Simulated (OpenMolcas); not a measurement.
Single-point calculation, with input and output: CH$_{2}$N$_{2}$ (part 1 of 2)

CH$_{2}$N$_{2}$, SMILES N#CN, computed with CASSCF/6-31G** (OpenMolcas 26.06).

The geometry comes from this level: PBE0-D4/def2-TZVP.

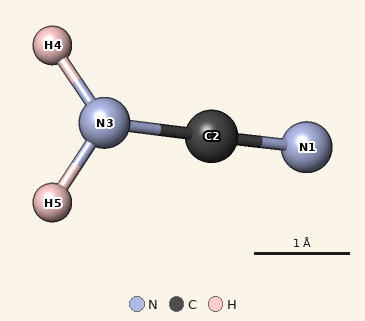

Figure 1. The input geometry (ball-and-stick view, seen at a tilt; atoms are numbered from 1 in the order of the input).

Input:
```
&GATEWAY
BasisSet
N.6-31G**....
N1 0.447810 -1.270520 1.345510 angstrom
N3 -0.007960 0.313840 -0.518670 angstrom
End of Basis
BasisSet
C.6-31G**....
C2 0.216740 -0.523780 0.496350 angstrom
End of Basis
BasisSet
H.6-31G**....
H4 -0.900000 0.205110 -0.976640 angstrom
H5 0.243420 1.275350 -0.346570 angstrom
End of Basis
&SEWARD
&RASSCF
FileOrb=$CurrDir/step2.RasOrb
Spin=1
Nactel=4 0 0
Inactive=9
Ras2=4
OrbListing=Nothing
&CASVB
```

Machine: 1 thread of Arm Neoverse V1, 24 GiB of memory available, shared host.

Command:
```bash
export MOLCAS_MEM=1860
pymolcas step17.input > step17.log
```

Log:
```
--- Start Module: gateway ---

                                              &GATEWAY

                       available to each process: 1.9 GB of memory, 1 thread

++    Symmetry information:
      ---------------------

                    Character Table for C1

                             E
                    a        1  x, y, xy, Rz, z, xz, Ry, yz, Rx, I
--

++    Basis set information:
      ----------------------

      Basis set label: N.6-31G**.........

      Electronic valence basis set:
      ------------------
      Associated Effective Charge   7.000000 au
      Associated Actual Charge      7.000000 au
      Nuclear Model: Point charge

      Shell  nPrim  nBasis  Cartesian Spherical Contaminant
         s      10       3        X
         p       4       2        X
         d       1       1        X

      Basis set label: C.6-31G**.........

      Electronic valence basis set:
      ------------------
      Associated Effective Charge   6.000000 au
      Associated Actual Charge      6.000000 au
      Nuclear Model: Point charge

      Shell  nPrim  nBasis  Cartesian Spherical Contaminant
         s      10       3        X
         p       4       2        X
         d       1       1        X

      Basis set label: H.6-31G**.........

      Electronic valence basis set:
      ------------------
      Associated Effective Charge   1.000000 au
      Associated Actual Charge      1.000000 au
      Nuclear Model: Point charge

      Shell  nPrim  nBasis  Cartesian Spherical Contaminant
         s       4       2        X
         p       1       1        X
--

++    Molecular structure info:
      -------------------------

                    ************************************************
                    **** Cartesian Coordinates / bohr, angstrom ****
                    ************************************************

     Center  Label                x              y              z                     x              y              z
        1      N1               0.846238      -2.400935       2.542645              0.447810      -1.270520       1.345510
        2      N3              -0.015042       0.593072      -0.980144             -0.007960       0.313840      -0.518670
        3      C2               0.409579      -0.989801       0.937966              0.216740      -0.523780       0.496350
        4      H4              -1.700754       0.387602      -1.845582             -0.900000       0.205110      -0.976640
        5      H5               0.459997       2.410062      -0.654922              0.243420       1.275350      -0.346570

                    ***************************************
                    *    InterNuclear Distances / bohr    *
                    ***************************************

               1 N1            2 N3            3 C2            4 H4            5 H5
    1 N1       0.000000
    2 N3       4.702757        0.000000
    3 C2       2.181047        2.522882        0.000000
    4 H4       5.789615        1.905997        3.754847        0.000000
    5 H5       5.789587        1.906013        3.754850        3.190119        0.000000

                    *******************************************
                    *    InterNuclear Distances / angstrom    *
                    *******************************************

               1 N1            2 N3            3 C2            4 H4            5 H5
    1 N1       0.000000
    2 N3       2.488592        0.000000
    3 C2       1.154161        1.335052        0.000000
    4 H4       3.063732        1.008610        1.986980        0.000000
    5 H5       3.063717        1.008619        1.986981        1.688138        0.000000

                    **************************************
                    *    Valence Bond Angles / degree    *
                    **************************************
                          Atom centers                 Phi
                      3 C2       2 N3       4 H4       115.24
                      3 C2       2 N3       5 H5       115.24
                      4 H4       2 N3       5 H5       113.62
                      1 N1       3 C2       2 N3       177.43

           ***************************************************************
           *              Valence Dihedral Angles / degree               *
           ***************************************************************
                    Atom centers                       Phi1     Phi2     Theta
           1 N1       3 C2       2 N3       4 H4        177.43   115.24   112.33
           1 N1       3 C2       2 N3       5 H5        177.43   115.24  -112.27
--

            Nuclear Potential Energy             59.59652029 au

--- Stop Module: gateway /rc=_RC_ALL_IS_WELL_ ---

--- Start Module: seward ---

                                              &SEWARD

                       available to each process: 1.9 GB of memory, 1 thread

               SEWARD will generate:
                  Multipole Moment integrals up to order  2
                  Kinetic Energy integrals
                  Nuclear Attraction integrals (point charge)
                  One-Electron Hamiltonian integrals
                  Velocity integrals
                  Orbital angular momentum around (  0.3642  -0.8180   0.7286 )
                  Velocity quadrupole around (  0.3642  -0.8180   0.7286 )
                  Two-Electron Repulsion integrals

                   Integrals are discarded if absolute value <: 1.00E-14
                   Integral cutoff threshold is set to       <: 1.00E-16

            Nuclear Potential Energy             59.59652029 au

      Basis set specifications :
      Symmetry species         a
      Basis functions           55

--- Stop Module: seward /rc=_RC_ALL_IS_WELL_ ---

--- Start Module: rasscf ---

                                              &RASSCF

                       available to each process: 1.9 GB of memory, 1 thread

      Header of the ONEINT file:
      --------------------------

      OrdInt status: non-squared

      Cartesian coordinates in angstrom:
      -----------------------------------------------------
      No.  Label        X            Y            Z
      -----------------------------------------------------
       1   N1         0.44781000  -1.27052000   1.34551000
       2   N3        -0.00796000   0.31384000  -0.51867000
       3   C2         0.21674000  -0.52378000   0.49635000
       4   H4        -0.90000000   0.20511000  -0.97664000
       5   H5         0.24342000   1.27535000  -0.34657000
      -----------------------------------------------------
      Nuclear repulsion energy =   59.59652029

++    Wave function specifications:
      -----------------------------

      Number of closed shell electrons          18
      Number of electrons in active shells       4
      Max number of holes in RAS1 space          0
      Max nr of electrons in RAS3 space          0
      Number of inactive orbitals                9
      Number of active orbitals                  4
      Number of secondary orbitals              42
      Spin quantum number                      0.0
      State symmetry                             1
--

++    Orbital specifications:
      -----------------------

      Symmetry species                           1
                                                 a
      Frozen orbitals                            0
      Inactive orbitals                          9
      Active orbitals                            4
      RAS1 orbitals                              0
      RAS2 orbitals                              4
      RAS3 orbitals                              0
      Secondary orbitals                        42
      Deleted orbitals                           0
      Number of basis functions                 55
--

++    CI expansion specifications:
      ----------------------------

      Number of CSFs                            20
      Number of spin combinations               21
      Number of determinants                    36
      Number of root(s) required                 1
      Root chosen for geometry opt.              1
      CI root used                               1

      highest root included in the CI            1
      max. size of the explicit Hamiltonian     20
--

++    Optimization specifications:
      ----------------------------

      RASSCF algorithm: Conventional
      Maximum number of macro iterations       200
      Maximum number of SX iterations          100
      Threshold for RASSCF energy            1.000E-08
      Threshold for max MO rotation          1.000E-01
      Threshold for max BLB element          1.000E-04
      Level shift parameter                  5.000E-01
      Make Quasi-Newton update
--

      The MO-coefficients are taken from the file:
      step2.RasOrb
      Title: RASSCF average (pseudo-natural) orbitals

      Total molecular charge    0.00

      ************************************************************************************************************************
      *                                            Wave function control section                                             *
      ************************************************************************************************************************

                                         RASSCF iterations: Energy and convergence statistics
                                         ----------------------------------------------------

          iter iter root      energy       change     param      element    value   shift minimum  type update hh:mm:ss
 Nr of preliminary CI iterations:   1
        1   1    8    1  -147.97556945    0.00E+00  -1.38E-01*   5  16 1  2.84E-02*  0.00   0.00    SX    NO    0:00:00
        2   1    8    1  -147.98970520   -1.41E-02*  5.15E-02   10  20 1  1.54E-02*  0.00   0.00    SX    NO    0:00:00
        3   1    8    1  -147.99155200   -1.85E-03* -2.38E-02    9  12 1 -6.88E-03*  0.00   0.00    SX    NO    0:00:00
        4   1    7    1  -147.99190788   -3.56E-04* -1.21E-02   10  20 1  2.75E-03*  0.00   0.00    SX    NO    0:00:00
        5   1    7    1  -147.99197410   -6.62E-05*  1.12E-02    9  12 1 -1.79E-03*  0.00   1.47    QN   YES    0:00:00
        6   1    6    1  -147.99199315   -1.90E-05* -9.48E-04    7  15 1 -3.88E-04*  0.00   0.86    QN   YES    0:00:00
        7   1    6    1  -147.99199382   -6.76E-07* -3.01E-04    8  29 1  2.90E-04*  0.00   0.84    QN   YES    0:00:00
        8   1    6    1  -147.99199400   -1.80E-07* -3.49E-04    9  12 1 -8.94E-05   0.00   1.18    QN   YES    0:00:00
        9   1    5    1  -147.99199406   -6.39E-08* -4.50E-04    8  29 1  3.08E-05   0.00   1.35    QN   YES    0:00:00
       10   1    5    1  -147.99199409   -2.66E-08*  3.23E-04    9  12 1  2.81E-05   0.00   1.18    QN   YES    0:00:00
       11   1    5    1  -147.99199411   -1.62E-08*  4.84E-04    9  12 1  2.11E-05   0.00   2.50    LS   YES    0:00:00
       12   1    5    1  -147.99199412   -1.16E-08* -1.60E-04    8  29 1 -2.51E-05   0.00   1.25    QN   YES    0:00:00
       13   1    5    1  -147.99199413   -7.80E-09  -1.04E-04    8  12 1  8.36E-06   0.00   1.49    QN   YES    0:00:00
      Convergence after 13 iterations
       14   1    5    1  -147.99199413   -2.97E-09  -1.04E-04    8  12 1  7.41E-06   0.00   1.49    QN   YES    0:00:00
```

The OpenMolcas run behind this (5 atoms in its input) took 3 s on one thread of Arm Neoverse V1. The machine was shared, so the time is rough.
